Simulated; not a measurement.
# Simulated scanning tunnelling microscopy of Ag(100)-p(2x2)-Sn, hollow site

Constant-current images of Ag(100)-p(2x2)-Sn, hollow site, simulated with PBE, 10 × 10 k-points in the plane, at a sample bias of −0.3 V and +0.3 V. Heights count from the topmost atom.

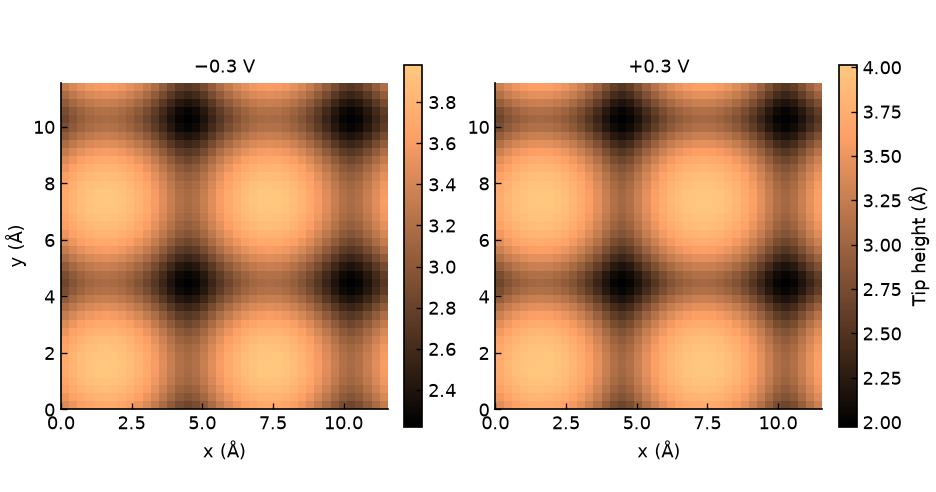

At −0.3 V, where electrons tunnel out of filled states of the sample, the tip stands highest over a Sn atom of the outermost layer, and its height varies by 1.76 Å. At +0.3 V, where electrons tunnel into empty states of the sample, the tip stands highest over a Sn atom of the outermost layer, and its height varies by 2.04 Å. Both polarities show the maximum at the same kind of site. The images rest on the density of states at the tip's centre (Tersoff–Hamann), without a real tip's shape or forces.

Cost of the run (SCF and DOS, PBE, Ag16Sn, 17 atoms, k-mesh 10×10×1, cutoff 420 eV): 99 s of wall time on 4 threads of Intel Xeon Platinum 8488C (Sapphire Rapids), shared host.
